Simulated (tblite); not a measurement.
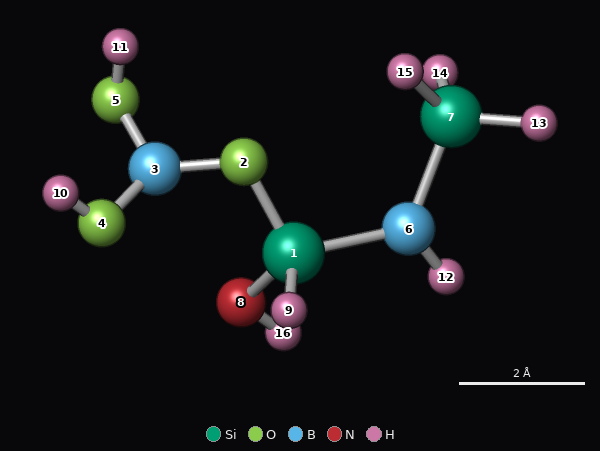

*The input geometry (ball-and-stick view, seen at a tilt; atoms are numbered from 1 in the order of the input).*

B₂Si₂NH₈O₃: geometry relaxation (part 1 of 2)

B₂Si₂NH₈O₃, multiplicity 2, computed with GFN2-xTB geometry optimisation, gas phase (tblite 0.8.0).

The input:
```
{"job": {"kind": "relax", "xc": "GFN2-xTB", "basis": "xTB"}, "charge": 0, "multiplicity": 2}
Si    -0.004911     0.956572     0.453907
O      0.758204    -0.552735     0.206881
B      2.114094    -0.358453    -0.287213
O      3.145788     0.217662     0.561818
O      2.539522    -1.174291    -1.438806
B     -1.923897     0.734972     0.231284
Si    -2.672881    -1.026900    -0.030762
N      0.617644     2.149773    -0.764206
H      0.318584     1.471432     1.773409
H      3.855227    -0.401112     0.775306
H      2.511351    -2.157047    -1.172471
H     -2.587258     1.670848    -0.025219
H     -3.978382    -1.051770     0.633101
H     -2.763443    -1.286414    -1.486668
H     -1.790917    -2.056166     0.622600
H     -0.132054     2.810699    -1.077361
```

The first line tells a small driver script what to run in tblite; the rest is the geometry in Å.

Run as:
```bash
OMP_NUM_THREADS=1 python <driver script> task.json out
```

What the program printed:
```
step      E/eV     max force
  0    -684.02260    3.507
  1    -684.74529    2.574
  2    -685.08605    4.812
  3    -685.28615    1.320
  4    -685.35266    0.705
  5    -685.50203    1.552
  6    -685.63430    2.184
  7    -685.77099    2.001
  8    -685.90633    0.950
  9    -685.98295    0.713
 10    -686.02738    0.772
 11    -686.08176    0.666
 12    -686.12064    0.658
 13    -686.20567    0.931
 14    -686.25012    0.894
 15    -686.29831    0.819
 16    -686.30802    0.995
 17    -686.33826    0.741
 18    -686.35681    0.563
 19    -686.38476    0.359
 20    -686.40077    0.359
 21    -686.41648    0.265
 22    -686.42573    0.440
 23    -686.43335    0.346
 24    -686.44579    0.397
 25    -686.52796    0.980
 26    -686.62248    1.975
 27    -686.62174    2.548
 28    -686.65687    1.940
 29    -686.64590    2.044
 30    -686.66427    1.902
 31    -686.67292    1.856
 32    -686.71702    1.692
 33    -686.78540    1.580
 34    -687.01176    1.532
 35    -687.24365    1.487
 36    -687.25602    2.511
 37    -687.41573    1.157
 38    -687.48762    1.371
 39    -687.56841    0.807
 40    -687.63691    0.895
 41    -687.67483    0.686
 42    -687.70136    0.500
 43    -687.71996    0.479
 44    -687.74556    0.438
 45    -687.76347    0.377
 46    -687.77773    0.278
 47    -687.78693    0.235
 48    -687.79495    0.210
 49    -687.80195    0.214
 50    -687.80775    0.213
 51    -687.81351    0.189
 52    -687.81999    0.240
 53    -687.82656    0.214
 54    -687.83277    0.233
 55    -687.83790    0.261
 56    -687.84264    0.209
 57    -687.84703    0.238
 58    -687.85092    0.216
 59    -687.85568    0.204
 60    -687.86087    0.206
 61    -687.86440    0.130
 62    -687.86671    0.111
 63    -687.86881    0.131
 64    -687.87133    0.143
 65    -687.87462    0.165
 66    -687.87801    0.173
 67    -687.88054    0.112
 68    -687.88236    0.116
 69    -687.88403    0.104
 70    -687.88602    0.128
 71    -687.88815    0.135
 72    -687.88987    0.098
 73    -687.89101    0.080
 74    -687.89186    0.090
 75    -687.89275    0.096
 76    -687.89375    0.074
 77    -687.89478    0.083
 78    -687.89579    0.078
 79    -687.89679    0.071
 80    -687.89766    0.065
 81    -687.89833    0.061
 82    -687.89891    0.063
 83    -687.89956    0.062
 84    -687.90037    0.080
 85    -687.90126    0.098
 86    -687.90220    0.090
 87    -687.90308    0.087
 88    -687.90385    0.068
 89    -687.90448    0.062
 90    -687.90504    0.072
 91    -687.90555    0.056
 92    -687.90604    0.056
 93    -687.90650    0.060
 94    -687.90697    0.055
 95    -687.90744    0.055
 96    -687.90787    0.062
 97    -687.90821    0.049
 98    -687.90850    0.044
 99    -687.90883    0.053
100    -687.90927    0.058
101    -687.90973    0.054
102    -687.91010    0.045
103    -687.91037    0.035
104    -687.91059    0.034
105    -687.91080    0.044
106    -687.91100    0.041
107    -687.91120    0.029
108    -687.91140    0.033
109    -687.91162    0.045
110    -687.91187    0.050
111    -687.91210    0.039
112    -687.91232    0.038
113    -687.91255    0.046
114    -687.91280    0.056
115    -687.91303    0.053
116    -687.91319    0.029
117    -687.91329    0.024
118    -687.91338    0.028
119    -687.91350    0.039
120    -687.91364    0.041
121    -687.91380    0.033
122    -687.91396    0.037
123    -687.91412    0.043
124    -687.91430    0.039
125    -687.91446    0.024
126    -687.91459    0.022
127    -687.91469    0.029
128    -687.91482    0.038
129    -687.91501    0.038
130    -687.91528    0.041
131    -687.91557    0.041
132    -687.91582    0.035
133    -687.91601    0.035
134    -687.91618    0.037
135    -687.91632    0.029
136    -687.91643    0.027
137    -687.91652    0.026
138    -687.91660    0.026
139    -687.91668    0.036
140    -687.91678    0.038
141    -687.91690    0.041
142    -687.91702    0.034
143    -687.91714    0.034
144    -687.91727    0.031
145    -687.91742    0.046
146    -687.91761    0.058
147    -687.91779    0.053
148    -687.91797    0.029
149    -687.91813    0.035
150    -687.91831    0.042
151    -687.91852    0.059
152    -687.91877    0.057
153    -687.91899    0.042
154    -687.91919    0.057
155    -687.91938    0.053
156    -687.91966    0.043
157    -687.91995    0.047
158    -687.92019    0.039
159    -687.92029    0.023
160    -687.92034    0.020
161    -687.92038    0.016
162    -687.92041    0.013
163    -687.92044    0.013
164    -687.92047    0.014
165    -687.92049    0.013
166    -687.92052    0.017
167    -687.92055    0.015
168    -687.92057    0.012
169    -687.92060    0.011
170    -687.92061    0.013
171    -687.92063    0.012
172    -687.92064    0.013
173    -687.92067    0.014
174    -687.92072    0.018
175    -687.92078    0.024
176    -687.92085    0.026
177    -687.92092    0.030
178    -687.92102    0.039
179    -687.92116    0.037
180    -687.92136    0.045
181    -687.92163    0.056
182    -687.92197    0.054
183    -687.92234    0.058
184    -687.92259    0.058
185    -687.92289    0.067
186    -687.92312    0.039
187    -687.92341    0.035
188    -687.92369    0.044
189    -687.92409    0.041
190    -687.92435    0.043
191    -687.92456    0.057
192    -687.92474    0.047
193    -687.92495    0.049
194    -687.92529    0.073
195    -687.92546    0.038
196    -687.92562    0.033
197    -687.92580    0.035
198    -687.92596    0.033
199    -687.92619    0.043
200    -687.92650    0.055
201    -687.92650    0.055
202    -687.92760    0.014
203    -687.92814    0.060
204    -687.92853    0.117
205    -687.93004    0.072
206    -687.93107    0.104
207    -687.93193    0.147
208    -687.93271    0.257
209    -687.93512    0.118
210    -687.93643    0.136
211    -687.93712    0.119
212    -687.93846    0.178
213    -687.93972    0.184
214    -687.94056    0.206
215    -687.93754    0.264
216    -687.94177    0.226
217    -687.94256    0.219
218    -687.94175    0.207
219    -687.94461    0.235
220    -687.94452    0.288
221    -687.94646    0.123
222    -687.94674    0.119
223    -687.94794    0.081
224    -687.94865    0.102
225    -687.94939    0.080
226    -687.95026    0.081
227    -687.95045    0.129
228    -687.95098    0.091
229    -687.95050    0.107
230    -687.95143    0.064
231    -687.95149    0.071
232    -687.95177    0.031
233    -687.95186    0.035
234    -687.95198    0.032
235    -687.95204    0.038
236    -687.95214    0.013
237    -687.95214    0.027
238    -687.95219    0.017
239    -687.95223    0.031
240    -687.95232    0.036
241    -687.95252    0.063
242    -687.95275    0.039
243    -687.95305    0.052
244    -687.95321    0.080
245    -687.95355    0.039
246    -687.95363    0.096
247    -687.94939    0.323
248    -687.95423    0.051
249    -687.95434    0.069
250    -687.95459    0.057
251    -687.95468    0.076
252    -687.95509    0.051
253    -687.95524    0.051
254    -687.95545    0.043
255    -687.95552    0.067
256    -687.95564    0.051
257    -687.95557    0.059
258    -687.95578    0.045
259    -687.95587    0.041
260    -687.95593    0.049
261    -687.95600    0.024
262    -687.95610    0.024
263    -687.95619    0.034
264    -687.95622    0.032
265    -687.95633    0.028
266    -687.95638    0.026
267    -687.95644    0.028
268    -687.95654    0.028
269    -687.95657    0.038
270    -687.95660    0.026
271    -687.95665    0.025
272    -687.95669    0.022
273    -687.95671    0.015
274    -687.95674    0.008
275    -687.95675    0.008
276    -687.95675    0.006
```

Trajectory as extended XYZ (Å, eV, eV/Å), 27 frames, from step=0 to step=276:
```
16
Properties=species:S:1:pos:R:3:forces:R:3 step=0 energy=-684.02260
Si   -0.0049    0.9566    0.4539    1.6300   1.2840  -2.2610
O     0.7582   -0.5527    0.2069    2.3690   2.3760  -1.0220
B     2.1141   -0.3585   -0.2872    0.2960  -2.1000   0.9750
O     3.1458    0.2177    0.5618   -2.0660  -1.0660  -1.0920
O     2.5395   -1.1743   -1.4388   -0.5580  -0.8020   2.6290
B    -1.9239    0.7350    0.2313   -0.1640   0.3580  -0.5940
Si   -2.6729   -1.0269   -0.0308    0.6990  -0.5540   0.2760
N     0.6176    2.1498   -0.7642   -2.3950  -1.4660   1.5180
H     0.3186    1.4714    1.7734    0.1490  -0.0120   0.4070
H     3.8552   -0.4011    0.7753   -0.1740   0.4360  -0.5300
H     2.5114   -2.1570   -1.1725   -0.1780   2.2200  -0.7920
H    -2.5873    1.6708   -0.0252    0.2440   0.0500   0.2870
H    -3.9784   -1.0518    0.6331   -0.2410  -0.2570  -0.0600
H    -2.7634   -1.2864   -1.4867   -0.1290  -0.0990   0.2320
H    -1.7909   -2.0562    0.6226   -0.5670   0.1440  -0.3470
H    -0.1321    2.8107   -1.0774    1.0860  -0.5150   0.3720
16
Properties=species:S:1:pos:R:3:forces:R:3 step=11 energy=-686.08176
Si    0.1304    1.1401    0.4133   -0.2330  -0.0950   0.0820
O     0.8209   -0.3077    0.0670    0.1770   0.0290  -0.0370
B     2.1325   -0.5345   -0.1129    0.2260  -0.4870   0.2820
O     3.0295   -0.0038    0.7702   -0.4060   0.5280  -0.0140
O     2.6862   -1.3336   -1.0691    0.3290  -0.1430   0.1250
B    -1.8325    0.7969    0.0903    0.0580  -0.0920   0.2050
Si   -2.5789   -1.0184   -0.0131   -0.1600   0.1700  -0.1820
N     0.2463    2.0621   -0.9651   -0.0090  -0.4900   0.3000
H     0.3012    1.3561    1.9111    0.0820   0.0020  -0.5780
H     3.9368   -0.1393    0.5191    0.2660  -0.1350  -0.0570
H     2.3208   -2.1518   -1.3894   -0.4930   0.2500  -0.1330
H    -2.4651    1.7722    0.0773   -0.0480   0.0340  -0.0220
H    -3.9415   -1.1497    0.5694    0.1620   0.1730   0.0340
H    -2.8213   -1.3821   -1.4163    0.0510  -0.0540  -0.1260
H    -1.8954   -2.1687    0.5766    0.1680  -0.0110   0.0510
H    -0.0633    3.0092   -1.0527   -0.1700   0.3210   0.0690
16
Properties=species:S:1:pos:R:3:forces:R:3 step=22 energy=-686.42573
Si    0.1264    1.0431    0.3846   -0.0320   0.0680   0.1340
O     0.8821   -0.3515    0.0140   -0.0080   0.0170   0.0940
B     2.2031   -0.5927   -0.0342   -0.0120  -0.0690  -0.0260
O     3.0653    0.1352    0.7255    0.0840  -0.1030  -0.0890
O     2.6912   -1.5707   -0.8435    0.3940   0.1620   0.1120
B    -1.8294    0.8060    0.0646    0.1120   0.1040  -0.0190
Si   -2.5712   -1.0003   -0.0878    0.1810   0.0500  -0.0370
N     0.0935    1.9795   -0.9870   -0.2440  -0.0740   0.0580
H     0.4219    1.3601    1.7925    0.0880   0.0100   0.0490
H     3.9846   -0.0916    0.5644   -0.1230   0.0100   0.0740
H     2.0683   -1.9203   -1.4677   -0.2730  -0.2100  -0.1230
H    -2.4739    1.7744    0.1337    0.0460   0.0050   0.0190
H    -3.8891   -1.0478    0.5808    0.0110   0.0060  -0.0350
H    -2.7940   -1.4222   -1.4766   -0.0510  -0.0490  -0.0660
H    -1.8295   -2.1125    0.5382   -0.0280   0.0860  -0.0500
H    -0.1427    2.9584   -0.9261   -0.1450  -0.0150  -0.0940
16
Properties=species:S:1:pos:R:3:forces:R:3 step=33 energy=-686.78540
Si    0.1655    1.0859    0.4902    0.4610  -0.6860  -0.2400
O     0.9076   -0.2974    0.0543    0.1810  -0.3390  -0.1560
B     2.2070   -0.6526   -0.0376    0.2230   0.6750   0.3350
O     3.0768    0.0993    0.6821   -0.7200   0.4510   0.4470
O     2.6886   -1.6280   -0.8363    0.1910   0.2130   0.2980
B    -1.6945    0.9278   -0.0853   -0.2000   0.5040  -0.5070
Si   -2.4697   -0.9179   -0.1566   -0.4380   0.1020  -0.5020
N    -0.2383    1.8570   -0.9662   -0.7680  -0.9730   0.9790
H     0.5691    1.3594    1.8521    0.2200   0.3490   0.2460
H     3.9983   -0.0693    0.6182    0.8110  -0.3740  -0.1830
H     2.0094   -1.9146   -1.4163   -0.5560  -0.6430  -0.6560
H    -2.4361    1.7852    0.2230    0.0670   0.0670  -0.0020
H    -3.8274   -1.0145    0.5156    0.5230   0.2770  -0.1630
H    -2.8285   -1.4734   -1.5039    0.1940   0.2140   0.2420
H    -1.8055   -2.0594    0.4817    0.2320   0.0330   0.0530
H    -0.3157    2.8595   -0.9395   -0.4220   0.1310  -0.1920
16
Properties=species:S:1:pos:R:3:forces:R:3 step=44 energy=-687.74556
Si    0.1146    0.9025    0.6345   -0.0500   0.2770  -0.1310
O     0.9448   -0.3767    0.0861    0.0100   0.1580   0.0580
B     2.2651   -0.6136   -0.0444   -0.0470  -0.0710   0.1350
O     3.1387    0.1014    0.7146    0.2180  -0.2670  -0.1500
O     2.7035   -1.5682   -0.8993    0.0180  -0.1180  -0.1080
B    -1.7668    1.0327   -0.1255    0.1240   0.3170   0.0650
Si   -2.4207   -0.8223   -0.2747   -0.0300  -0.0760   0.0250
N    -0.5443    1.6566   -0.7790   -0.0860  -0.3360   0.2670
H     0.7374    1.5416    1.8079   -0.0960  -0.0350  -0.3340
H     4.0496   -0.1921    0.6113   -0.1690   0.1310   0.0070
H     2.0144   -2.0062   -1.4065    0.1430   0.1110   0.1530
H    -2.5107    1.8341    0.3273   -0.1020  -0.0610   0.0220
H    -3.6988   -0.8460    0.4567   -0.1520  -0.0370   0.0510
H    -2.7856   -1.4416   -1.5651    0.1050   0.1160  -0.0700
H    -1.6809   -1.9026    0.4121    0.0560   0.0080  -0.0850
H    -0.5536    2.6475   -0.9802    0.0570  -0.1160   0.0960
16
Properties=species:S:1:pos:R:3:forces:R:3 step=55 energy=-687.83790
Si    0.1000    0.8905    0.6270    0.0540   0.0270   0.0470
O     0.9835   -0.3724    0.1175    0.0120   0.0760   0.0130
B     2.2976   -0.6610   -0.0084   -0.0220   0.0780   0.0350
O     3.1953    0.0185    0.7474   -0.0710   0.1050   0.0140
O     2.7414   -1.5968   -0.8851    0.0520   0.0720   0.1760
B    -1.8497    1.0783   -0.0413    0.0540  -0.1060   0.0910
Si   -2.4572   -0.7922   -0.2403   -0.0050  -0.0530  -0.0200
N    -0.6440    1.6029   -0.7499   -0.0250  -0.0470  -0.0210
H     0.7662    1.6882    1.6573    0.0010  -0.0400  -0.1040
H     4.1053   -0.2023    0.5592    0.1110  -0.0790   0.0110
H     2.0505   -2.0373   -1.3686   -0.1610  -0.1270  -0.1610
H    -2.6130    1.8658    0.4017    0.0870   0.0450   0.0270
H    -3.7644   -0.9482    0.4353    0.0230  -0.0330  -0.0270
H    -2.6954   -1.2725   -1.6135   -0.0340   0.0420  -0.0780
H    -1.6512   -1.8919    0.3312   -0.0190   0.0240   0.0120
H    -0.5582    2.5777   -0.9941   -0.0570   0.0170  -0.0140
16
Properties=species:S:1:pos:R:3:forces:R:3 step=66 energy=-687.87801
Si    0.1313    0.9604    0.6145    0.0010  -0.0040  -0.0130
O     1.0128   -0.3113    0.1434   -0.0380  -0.0350  -0.0640
B     2.3097   -0.6522    0.0208    0.0380   0.0550  -0.0410
O     3.2421    0.0320    0.7289    0.0110   0.0060   0.0690
O     2.7158   -1.6428   -0.8144   -0.0550  -0.0010   0.0520
B    -1.8554    1.0464    0.0584    0.0810  -0.0630   0.0200
Si   -2.4866   -0.8050   -0.2533    0.1510   0.0840   0.0060
N    -0.7073    1.5576   -0.7646   -0.0260   0.0440   0.0670
H     0.8626    1.8190    1.5451   -0.0440  -0.0070  -0.0540
H     4.1334   -0.2825    0.5810    0.0590  -0.0030   0.0010
H     2.0195   -2.0628   -1.3164   -0.0440  -0.0270   0.0050
H    -2.5595    1.8680    0.5380   -0.0130  -0.0570   0.0160
H    -3.7972   -1.0818    0.3548   -0.0980   0.0200   0.0480
H    -2.6893   -1.1138   -1.6824    0.0090  -0.0390  -0.0110
H    -1.6530   -1.9114    0.2625   -0.0210  -0.0040  -0.0620
H    -0.6722    2.5273   -1.0406   -0.0130   0.0330  -0.0400
16
Properties=species:S:1:pos:R:3:forces:R:3 step=77 energy=-687.89478
Si    0.1520    1.0006    0.5842    0.0240   0.0150  -0.0500
O     1.0393   -0.2560    0.0911   -0.0230  -0.0100  -0.0360
B     2.3254   -0.6484    0.0240   -0.0140   0.0200   0.0210
O     3.2628    0.0206    0.7395    0.0810  -0.0060  -0.0170
O     2.6846   -1.6994   -0.7568   -0.0270   0.0210  -0.0070
B    -1.8346    1.0190    0.1087    0.0070   0.0730   0.0110
Si   -2.4671   -0.8131   -0.2668    0.0100   0.0150   0.0060
N    -0.7476    1.5818   -0.7634    0.0000   0.0180   0.0200
H     0.8981    1.8872    1.4716   -0.0130   0.0100   0.0030
H     4.1554   -0.3045    0.6107   -0.0520  -0.0160   0.0230
H     1.9558   -2.0783   -1.2477    0.0270  -0.0510   0.0070
H    -2.5442    1.8014    0.6456   -0.0040  -0.0270  -0.0310
H    -3.7943   -1.0711    0.3270   -0.0040  -0.0080   0.0280
H    -2.6734   -1.0761   -1.7023   -0.0080  -0.0080  -0.0640
H    -1.6579   -1.9614    0.1782    0.0210  -0.0330   0.0280
H    -0.7477    2.5447   -1.0679   -0.0270  -0.0120   0.0560
16
Properties=species:S:1:pos:R:3:forces:R:3 step=88 energy=-687.90385
Si    0.1663    1.0369    0.5518    0.0080   0.0010  -0.0470
O     1.0533   -0.2044    0.0181    0.0250   0.0180  -0.0170
B     2.3275   -0.6412    0.0047   -0.0100   0.0150   0.0220
O     3.2746    0.0190    0.7173   -0.0090   0.0090   0.0210
O     2.6765   -1.7388   -0.7135   -0.0130  -0.0100   0.0140
B    -1.8273    1.0076    0.1182    0.0170   0.0640  -0.0140
Si   -2.4425   -0.8208   -0.2821   -0.0370  -0.0480  -0.0050
N    -0.7784    1.6289   -0.7617    0.0010   0.0020   0.0630
H     0.9102    1.9371    1.4277    0.0020  -0.0170  -0.0050
H     4.1469   -0.3713    0.6518   -0.0140   0.0020  -0.0100
H     1.9533   -2.1447   -1.1891   -0.0120  -0.0280  -0.0250
H    -2.5585    1.7524    0.6739   -0.0060   0.0320   0.0180
H    -3.7620   -1.0677    0.3408    0.0160  -0.0220  -0.0340
H    -2.6574   -1.0646   -1.7227   -0.0210  -0.0090   0.0040
H    -1.6509   -1.9879    0.1478    0.0470  -0.0100   0.0190
H    -0.8249    2.6067   -1.0072    0.0060   0.0010  -0.0040
16
Properties=species:S:1:pos:R:3:forces:R:3 step=99 energy=-687.90883
Si    0.1753    1.0580    0.5263    0.0270   0.0040  -0.0060
O     1.0661   -0.1590   -0.0566    0.0120  -0.0060   0.0140
B     2.3218   -0.6431   -0.0051    0.0070   0.0070  -0.0180
O     3.2695    0.0120    0.7126   -0.0480   0.0180   0.0140
O     2.6596   -1.7798   -0.6674   -0.0240   0.0220   0.0050
B    -1.8329    1.0178    0.1236   -0.0020  -0.0360  -0.0090
Si   -2.4255   -0.8239   -0.2899    0.0110  -0.0030  -0.0180
N    -0.8011    1.6677   -0.7523   -0.0130  -0.0040  -0.0050
H     0.9301    1.9459    1.4069   -0.0140  -0.0270  -0.0170
H     4.1311   -0.4032    0.6742    0.0170  -0.0150   0.0060
H     1.9468   -2.1815   -1.1620   -0.0170  -0.0160  -0.0070
H    -2.5623    1.7471    0.7026   -0.0110   0.0030   0.0190
H    -3.7399   -1.1058    0.3228   -0.0090  -0.0100   0.0270
H    -2.6643   -1.0790   -1.7264    0.0380   0.0110   0.0200
H    -1.6048   -1.9756    0.1419    0.0080   0.0400  -0.0130
H    -0.8628    2.6495   -0.9758    0.0170   0.0100  -0.0120
```

Timing: the GFN2-xTB geometry optimisation behind this (16 atoms in its input) took 28 s of wall time on one thread of Intel Xeon Platinum 8259CL. The host was shared with other jobs.
